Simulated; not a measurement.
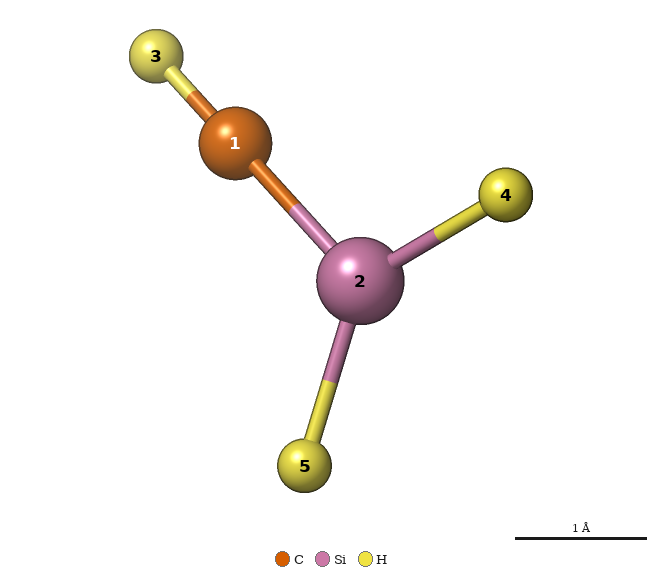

The view is orthographic, and the bar gives the scale. Charge +1, singlet. The computed structure is the end point of a PBE0-D4/def2-TZVP optimisation. No frequency run is at hand to confirm it as a minimum.

Reconstruct the coordinates (Å) as seen: x to the right, y up, z towards the viewer, origin at the mean of the atomic positions.

```xyz
5
CH3Si
C   -0.59   0.65  -0.59
Si   0.37  -0.40   0.37
H   -1.19   1.31  -1.19
H    1.48   0.25   1.08
H   -0.06  -1.81   0.33
```

Time and hardware: the PBE0-D4/def2-TZVP run behind this (5 atoms in its input) took 4.5 s on 2 threads of Arm Neoverse V2. The host was shared with other jobs. The program was a development build.
